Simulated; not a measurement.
# In5Ga3As8: levels of theory

Aim: for In5Ga3As8, compare levels of theory; the runs are relaxing the atoms and single point.

Method: DFT PBEsol, scalar-relativistic, plane waves, PAW, and further levels as typed in the inputs.

### Step 1. Starting point

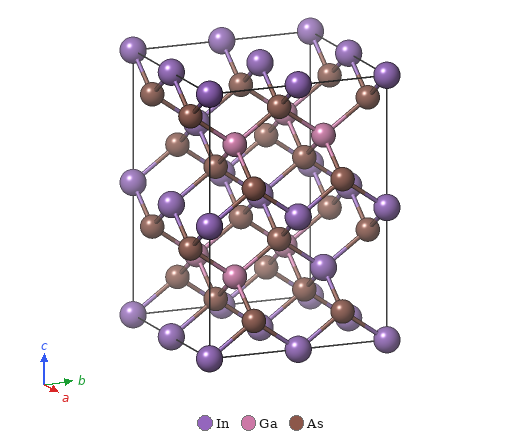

The starting structure, seen slightly off an axis (indium purple, gallium pink, arsenic brown). Atoms on the faces are drawn again on the opposite ones. The cell drawn here is the conventional one.

Structure file:

```xyz
16
Lattice="0.0000 5.9064 5.9064 5.9064 0.0000 5.9064 5.9064 5.9064 0.0000" Properties=species:S:1:pos:R:3 pbc="T T T"
In    0.0000    0.0000    0.0000
Ga    2.9532    2.9532    0.0000
In    2.9532    0.0000    2.9532
Ga    5.9064    2.9532    2.9532
As    1.4766    1.4766    1.4766
As    4.4298    4.4298    1.4766
As    4.4298    1.4766    4.4298
As    7.3830    4.4298    4.4298
In    0.0000    2.9532    2.9532
In    2.9532    5.9064    2.9532
Ga    2.9532    2.9532    5.9064
In    5.9064    5.9064    5.9064
As    1.4766    4.4298    4.4298
As    4.4298    7.3830    4.4298
As    4.4298    4.4298    7.3830
As    7.3830    7.3830    7.3830
```

### Step 2. Relaxing the atoms: In5Ga3As8, no spin

Input file input.yaml:

```yaml
crystal:
  lattice:
    - [0.0, 5.9064, 5.9064]
    - [5.9064, 0.0, 5.9064]
    - [5.9064, 5.9064, 0.0]
  atoms:
    - { symbol: In, position: [0.0, 0.0, 0.0] }
    - { symbol: Ga, position: [0.0, 0.0, 0.5] }
    - { symbol: In, position: [0.0, 0.5, 0.0] }
    - { symbol: Ga, position: [0.0, 0.5, 0.5] }
    - { symbol: As, position: [0.125, 0.125, 0.125] }
    - { symbol: As, position: [0.125, 0.125, 0.625] }
    - { symbol: As, position: [0.125, 0.625, 0.125] }
    - { symbol: As, position: [0.125, 0.625, 0.625] }
    - { symbol: In, position: [0.5, 0.0, 0.0] }
    - { symbol: In, position: [0.5, 0.0, 0.5] }
    - { symbol: Ga, position: [0.5, 0.5, 0.0] }
    - { symbol: In, position: [0.5, 0.5, 0.5] }
    - { symbol: As, position: [0.625, 0.125, 0.125] }
    - { symbol: As, position: [0.625, 0.125, 0.625] }
    - { symbol: As, position: [0.625, 0.625, 0.125] }
    - { symbol: As, position: [0.625, 0.625, 0.625] }
scf:
  occupations: { method: gaussian, width: 0.01 }
output:
  forces: true
  stress: true
hamiltonian:
  xc: pbesol
kpoints:
  mp_grid: { grid: [3, 3, 3] }
relax:
  f_tol: 0.005
```

The run is started by

```
$ dft run input.yaml --threads 16 --pin off --max-ram 49152MiB --backend cpu --events-out ev --progress --plain --runs-dir out
```

What it wrote (excerpt; [...] marks lines left out):

```text
Warning: output.stress: scf.convergence.dr2_threshold = 2.5e-8 eV (the default of a walk held to its f_tol) is looser than the 1.6e-9 eV advised for a printed stress (1e-10 eV for each atom of the cell: 16). What an SCF threshold leaves in a stress goes as its square root, and in the free [...]
Warning: RAYON_NUM_THREADS=16 ignored (pool sized by the plan → 16); use --threads N
[...]
Pseudopotentials: kind: paw
Pseudopotential: In, paw, valence charge 13, recommended cutoff 420 eV (normal), In.paw
Pseudopotential: Ga, paw, valence charge 13, recommended cutoff 420 eV (normal), Ga.paw
Pseudopotential: As, paw, valence charge 15, recommended cutoff 420 eV (normal), As.paw
Functional definition: PBEsol
[...]
Crystal: 16 atoms, lattice volume = 412.096 Å³
Basis set: ecut = 420 eV, 7991 PW (Γ), exchange–correlation on 120×120×120 points (8 copies of the dense FFT grid, shifted against one another)
Bands: 135, of which v1, the nominal top of the filled ones, is band 112 counted from 1 (111 counted from 0)
Symmetry: 8 space group operations
Space group: I-4m2 (ITA 119), of the structure as read, at distance tolerance 7.4e-5 Å
k-points: 6 of 27 (time reversal used)
[...]
SCF iter   1: F=—  HF=-77363.706701 eV  |F-HF|=—  |Δ(HF+E_count)|=         —  Δρ=3.83e-3  dr2=8.89e-2  ethr=1.77e-3  ⟨swp⟩=6.0  Hψ=3104  notcnv=0  defer=12
[...]
relax step   1: F+E_penalty+E_count = -77363.67216785 eV  Δ(F+E_penalty+E_count) = +0.000e0 eV  max|allowed force component| = 1.270e0 eV/Å  Δτ_max = 0.0000 Å  (8 SCF iters, dr2 threshold 6.25e-7 eV, accepted)
[...]
  atom   8  As    -0.00059586    -0.00014880    -0.00059586
[...]
--- Stress (GPa, compression-positive) ---
        0.714360       0.000000       0.000000
       -0.000000       0.917435       0.000000
        0.000000       0.000000       0.714360
  P = ⅓ Tr σ = 0.7821 GPa (7.821 kbar)
--- Relaxed structure (5 steps of the walk, 5 accepted, 0 SCFs on fresh bases) ---
  F+E_penalty+E_count = -77364.21481157 eV   max|allowed force component| = 2.749e-3 eV/Å
  atoms:
    - { symbol: In, position: [0.0005041343126850099, -0.0005041343126850097, -0.0005041343126850099] }
    - { symbol: Ga, position: [0.0006497395516853467, -0.0006497395516853465, 0.5006497395516853] }
    - { symbol: In, position: [0.0005041343126849784, 0.500504134312685, -0.0005041343126849784] }
    - { symbol: Ga, position: [0.0, 0.5, 0.5] }
    - { symbol: As, position: [0.11961061961730539, 0.11963821175701604, 0.1411129568686626] }
    - { symbol: As, position: [0.11522126856857925, 0.13490308033659734, 0.6152212685685793] }
    - { symbol: As, position: [0.13465438252624418, 0.6152212685685792, 0.13490308033659731] }
    - { symbol: As, position: [0.11522126856857917, 0.6346543825262442, 0.6152212685685794] }
    - { symbol: In, position: [0.5, 0.0, 0.0] }
    - { symbol: In, position: [0.499495865687315, -0.0005041343126849784, 0.500504134312685] }
    - { symbol: Ga, position: [0.49935026044831465, 0.5006497395516853, -0.0006497395516853466] }
    - { symbol: In, position: [0.49949586568731486, 0.5005041343126851, 0.5005041343126853] }
    - { symbol: As, position: [0.6196382117570159, 0.14111295686866254, 0.11963821175701606] }
    - { symbol: As, position: [0.6411129568686624, 0.119638211757016, 0.6196106196173053] }
    - { symbol: As, position: [0.6196382117570159, 0.6196106196173053, 0.11963821175701606] }
    - { symbol: As, position: [0.6349030803365973, 0.6152212685685793, 0.6346543825262442] }
```

It took 14 s on 16 threads of Arm Neoverse V1, shared host; peak memory 1.8 GiB.

Step by step:

```csv
step,energy from step 1 (eV/cell),largest force component (eV/Å)
1,0.0000,1.2695
2,-0.4222,0.6384
3,-0.5423,0.0366
4,-0.5426,0.0090
5,-0.5426,0.0027
```

Step 1 is the start.

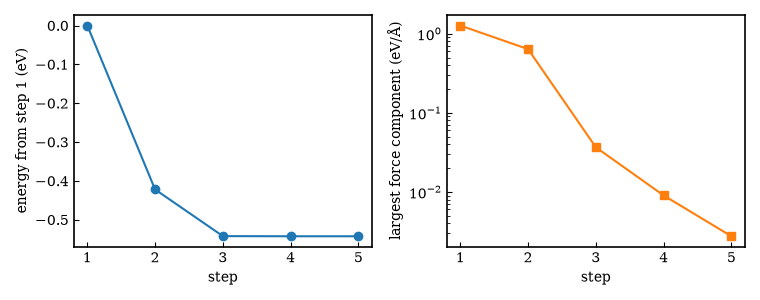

Energy and largest force along the relaxation.

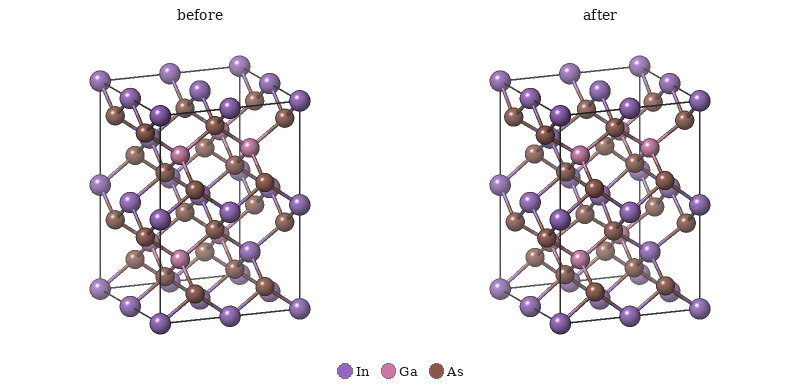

The structure before (left) and after (right) the relaxation, drawn at the same scale.

### Step 3. Single point: r2SCAN

It takes the final geometry of step 2.

Input file input.yaml:

```yaml
crystal:
  lattice:
    - [0.0, 5.9064, 5.9064]
    - [5.9064, 0.0, 5.9064]
    - [5.9064, 5.9064, 0.0]
  atoms:
    - { symbol: In, position: [0.0005041343, -0.0005041343, -0.0005041343] }
    - { symbol: Ga, position: [0.0006497396, -0.0006497396, 0.5006497396] }
    - { symbol: In, position: [0.0005041343, 0.5005041343, -0.0005041343] }
    - { symbol: Ga, position: [0.0, 0.5, 0.5] }
    - { symbol: As, position: [0.1196106196, 0.1196382118, 0.1411129569] }
    - { symbol: As, position: [0.1152212686, 0.1349030803, 0.6152212686] }
    - { symbol: As, position: [0.1346543825, 0.6152212686, 0.1349030803] }
    - { symbol: As, position: [0.1152212686, 0.6346543825, 0.6152212686] }
    - { symbol: In, position: [0.5, 0.0, 0.0] }
    - { symbol: In, position: [0.4994958657, -0.0005041343, 0.5005041343] }
    - { symbol: Ga, position: [0.4993502604, 0.5006497396, -0.0006497396] }
    - { symbol: In, position: [0.4994958657, 0.5005041343, 0.5005041343] }
    - { symbol: As, position: [0.6196382118, 0.1411129569, 0.1196382118] }
    - { symbol: As, position: [0.6411129569, 0.1196382118, 0.6196106196] }
    - { symbol: As, position: [0.6196382118, 0.6196106196, 0.1196382118] }
    - { symbol: As, position: [0.6349030803, 0.6152212686, 0.6346543825] }
scf:
  occupations: { method: gaussian, width: 0.01 }
  n_extra_bands: 12
output:
  eigenvalues: true
  eigenstates: { kpoints: [[0, 0, 0]], e_range: [-2, 2] }
hamiltonian:
  xc: r2scan
kpoints:
  mp_grid: { grid: [3, 3, 3] }
```

The run is started by

```
$ dft run input.yaml --threads 16 --pin off --max-ram 49152MiB --backend cpu --events-out ev --progress --plain --runs-dir out
```

What it wrote (excerpt; [...] marks lines left out):

```text
Warning: RAYON_NUM_THREADS=16 ignored (pool sized by the plan → 16); use --threads N
scf.n_extra_bands = 12 over 112 filled bands (N_el = 224.0): the run solves 124 bands
[...]
Pseudopotentials: kind: paw
Pseudopotential: In, paw, valence charge 13, recommended cutoff 500 eV (meta_gga), In.paw
Pseudopotential: Ga, paw, valence charge 13, recommended cutoff 500 eV (meta_gga), Ga.paw
Pseudopotential: As, paw, valence charge 15, recommended cutoff 500 eV (meta_gga), As.paw
Functional definition: r2SCAN
[...]
Crystal: 16 atoms, lattice volume = 412.096 Å³
Basis set: ecut = 500 eV, 10417 PW (Γ), exchange–correlation on 256×256×256 points (64 copies of the dense FFT grid, shifted against one another)
Bands: 124, of which v1, the nominal top of the filled ones, is band 112 counted from 1 (111 counted from 0)
Symmetry: 8 space group operations
Space group: I-4m2 (ITA 119), of the structure as read, at distance tolerance 7.4e-5 Å
k-points: 6 of 27 (time reversal used)
[...]
SCF iter   1: F=—  HF=-78352.545387 eV  |F-HF|=—  |Δ(HF+E_count)|=         —  Δρ=7.02e-3  dr2=9.99e-2  dr2_τ=5.78e-2  ethr=1.77e-3  ⟨swp⟩=6.0  Hψ=2916  notcnv=0
[...]
SCF iter   8: F=-78352.611538 eV  HF=-78352.611538 eV  |F-HF|=1.00e-8  |Δ(HF+E_count)|=   2.77e-7  Δρ=2.69e-6  dr2=3.72e-8  dr2_τ=6.55e-10  ethr=4.46e-11  ⟨swp⟩=8.0  Hψ=2743  notcnv=0
[...]
NSCF: frozen V_eff on 1 k-points
SCF converged after 8 iterations
Free energy (F): -78352.611538 eV
[...]
E sigma→0 (E₀):  -78352.611538 eV
Fermi energy:    7.895524 eV
[...]
--- Band table (eV; the first three rows and the last of 6) ---
[...]
```

Wall time 9.9 s (16 threads of Arm Neoverse V1, shared host); peak memory 2.8 GiB.

### Step 4. Single point: r2SCAN with spin-orbit coupling

It takes the final geometry of step 2.

Changes to input.yaml since step 3:

```diff
@@ -30,3 +30,7 @@
   xc: r2scan
+  pseudopotentials: { kind: paw_fr }
 kpoints:
   mp_grid: { grid: [3, 3, 3] }
+magnetization:
+  noncollinear: true
+  spin_orbit: true
```

The run is started by

```
$ dft run input.yaml --threads 16 --pin off --max-ram 49152MiB --backend cpu --events-out ev --progress --plain --runs-dir out
```

What it wrote (excerpt; [...] marks lines left out):

```text
Warning: RAYON_NUM_THREADS=16 ignored (pool sized by the plan → 16); use --threads N
scf.n_extra_bands = 12 over 224 filled bands (N_el = 224.0): the run solves 236 bands
[...]
Pseudopotentials: kind: paw_fr
Pseudopotential: In, paw_fr, valence charge 13, recommended cutoff 500 eV (meta_gga), In.paw#standard-fr
Pseudopotential: Ga, paw_fr, valence charge 13, recommended cutoff 500 eV (meta_gga), Ga.paw#standard-fr
Pseudopotential: As, paw_fr, valence charge 15, recommended cutoff 500 eV (meta_gga), As.paw#standard-fr
Functional definition: r2SCAN
[...]
non-collinear run that drives no moment, with spin-orbit: no starting moment large enough to seed its density (crystal.atoms[].spin), no starting occupations that ask for one, no magnetisation constraint and no magnetic field, so the semilocal B_xc is pinned to zero
Crystal: 16 atoms, lattice volume = 412.096 Å³
[...]
  site 4: m = (+0.0000, +0.0000, +0.0000) μB, |m| = 0.0000 μB  (R = 1.01 Å)
  site 5: m = (+0.0000, +0.0000, +0.0000) μB, |m| = 0.0000 μB  (R = 1.03 Å)
  site 6: m = (+0.0000, +0.0000, +0.0000) μB, |m| = 0.0000 μB  (R = 1.03 Å)
  site 7: m = (+0.0000, +0.0000, +0.0000) μB, |m| = 0.0000 μB  (R = 1.03 Å)
  site 8: m = (+0.0000, +0.0000, +0.0000) μB, |m| = 0.0000 μB  (R = 1.07 Å)
  site 9: m = (+0.0000, +0.0000, +0.0000) μB, |m| = 0.0000 μB  (R = 1.07 Å)
  site 10: m = (+0.0000, +0.0000, +0.0000) μB, |m| = 0.0000 μB  (R = 1.01 Å)
  site 11: m = (+0.0000, +0.0000, +0.0000) μB, |m| = 0.0000 μB  (R = 1.07 Å)
  site 12: m = (+0.0000, +0.0000, +0.0000) μB, |m| = 0.0000 μB  (R = 1.01 Å)
  site 13: m = (+0.0000, +0.0000, +0.0000) μB, |m| = 0.0000 μB  (R = 1.01 Å)
  site 14: m = (+0.0000, +0.0000, +0.0000) μB, |m| = 0.0000 μB  (R = 1.01 Å)
  site 15: m = (+0.0000, +0.0000, +0.0000) μB, |m| = 0.0000 μB  (R = 1.03 Å)
Free energy (F): -78273.083789 eV
[...]
E sigma→0 (E₀):  -78273.083789 eV
Fermi energy:    7.950826 eV
[...]
--- Band table (eV; the first three rows and the last of 6) ---
[...]
```

Wall time 94 s (16 threads of Arm Neoverse V1, shared host); peak memory 13 GiB.

[end of part 1 of 2]
